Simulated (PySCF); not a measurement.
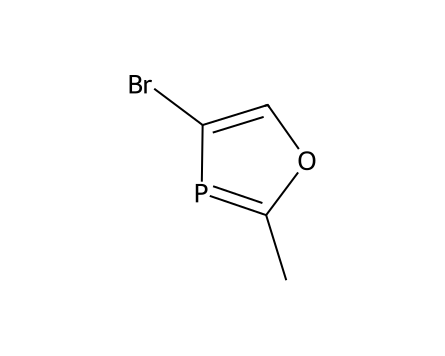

Write the SMILES.

Cc1occ(Br)p1

Give the formula, hydrogens included.

C4H4BrOP.

An optimisation with GFN2-xTB gave a structure of which point group?

Cs.

More results for the same structure follow; atom numbers are the same in all pictures, views and colours differ. The geometry was computed by an optimisation with GFN2-xTB. No frequency run is at hand to confirm it as a minimum.

Dipole moment

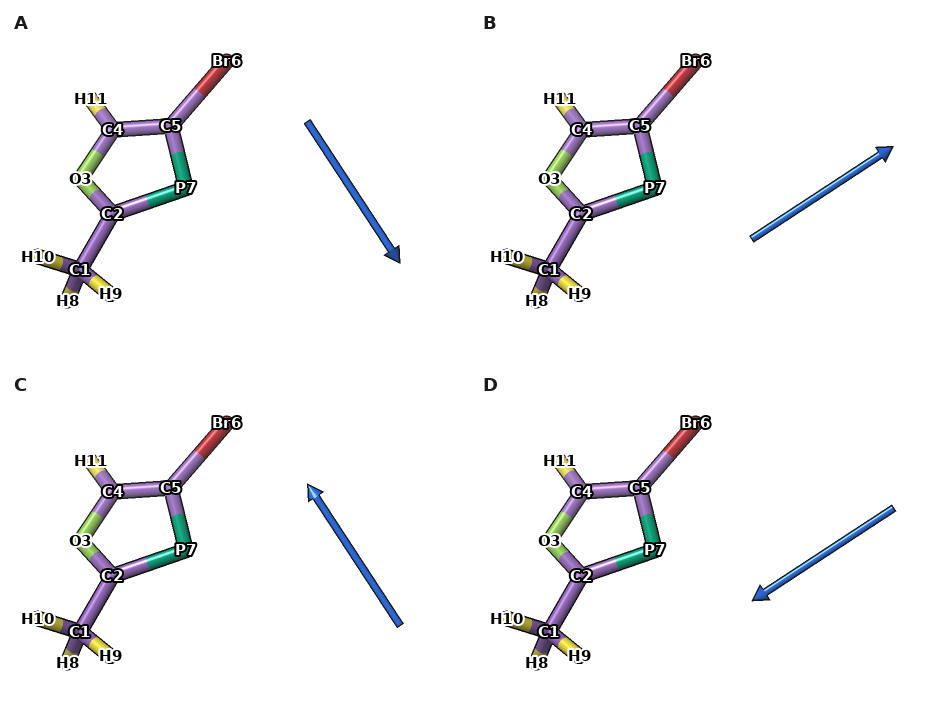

The same molecule four times, each with an arrow. No frequency run is at hand to confirm it as a minimum. Properties computed with CAM-B3LYP/def2-SVPD, gas phase (PySCF 2.14.0).

Which arrow points along the dipole moment, from the negative to the positive end?

D. The dipole moment is 2.20 D; it points from the side of Br6 to the side of H8, H10 (the outermost atoms at the two ends).

Polarisability

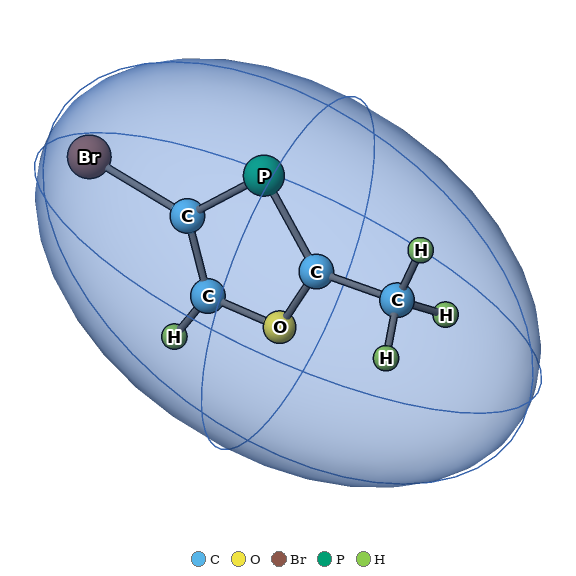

The ellipsoid shows the static dipole polarisability: its half-axes are proportional to the principal values. No frequency run is at hand to confirm it as a minimum. Method: CAM-B3LYP/def2-SVPD (PySCF 2.14.0).

How large and how anisotropic is the polarisability?

Principal values 63.6, 90.7, 128.3 bohr³; mean 94.2 bohr³ (13.96 Å³); anisotropy 56.2 bohr³, so the longest axis is 2.02 times the shortest.

Excitation

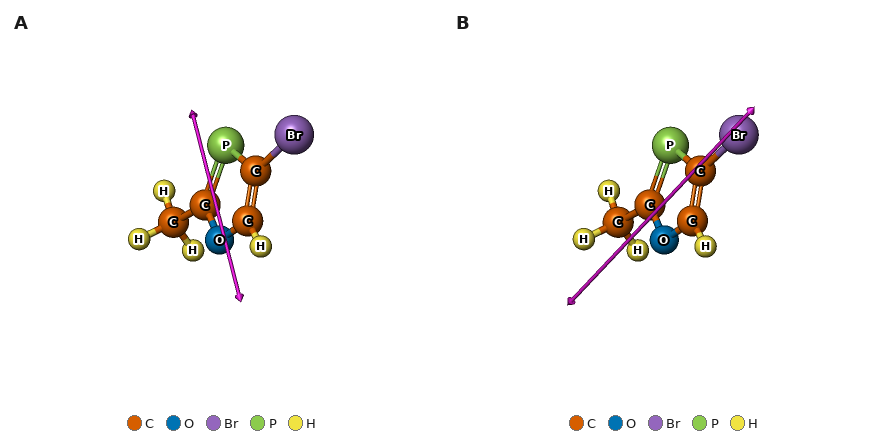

The double arrows show the directions of two transition dipoles from the ground state (lengths mean nothing). No frequency run is at hand to confirm it as a minimum. Level of theory: TDDFT CAM-B3LYP/def2-SVPD, vertical, gas phase, core orbitals frozen in the response (PySCF 2.14.0).

One belongs to singlet state 1 and one to singlet state 7. Which is which?

A: state 7, 6.33 eV (196 nm), oscillator strength 0.17, mainly HOMO → LUMO+2 (weight 0.55).
B: state 1, 5.25 eV (236 nm), oscillator strength 0.12, mainly HOMO → LUMO (weight 0.94).

The geometry is semi-empirical. Around Br, P such bond lengths and angles can be off by a tenth of an ångström or more and by several degrees, and values that hang on the shape move with them.

Time and hardware: the TDDFT CAM-B3LYP/def2-SVPD run behind this (11 atoms in its input) took 45 s on one thread of Arm Neoverse V1, with a peak memory of 0.93 GiB. The host was shared with other jobs, which can slow a run.
